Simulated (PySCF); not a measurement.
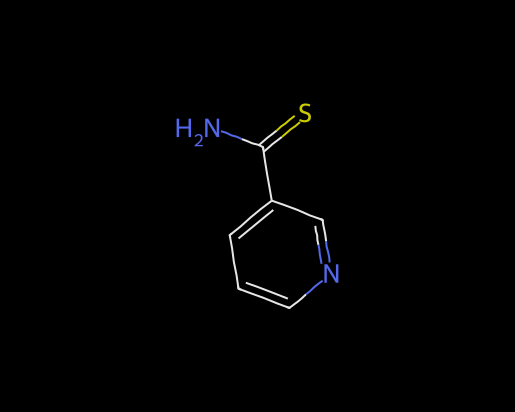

The geometry was computed by an optimisation with GFN2-xTB. No frequency run is at hand to confirm it as a minimum. Method: B3LYP/def2-SVPD, gas phase (PySCF 2.14.0). Excitations: vertical, linear response.

Computed properties:

The species is C₆H₆N₂S (`NC(=S)c1cccnc1`).
- dipole moment: 2.46 D
- HOMO energy (Kohn–Sham orbital): −6.11 eV
- LUMO energy (Kohn–Sham orbital): −2.28 eV
- HOMO–LUMO gap: 3.83 eV
- mean static polarisability: 110.2 bohr³
- lowest vertical singlet excitation: 2.73 eV
- its oscillator strength: 0.003
- brightest of the 8 lowest singlets: 5.12 eV
- its oscillator strength: 0.16

The TDDFT B3LYP/def2-SVPD run behind this (15 atoms in its input) needed 50 s (wall time) on one thread (processor not recorded).
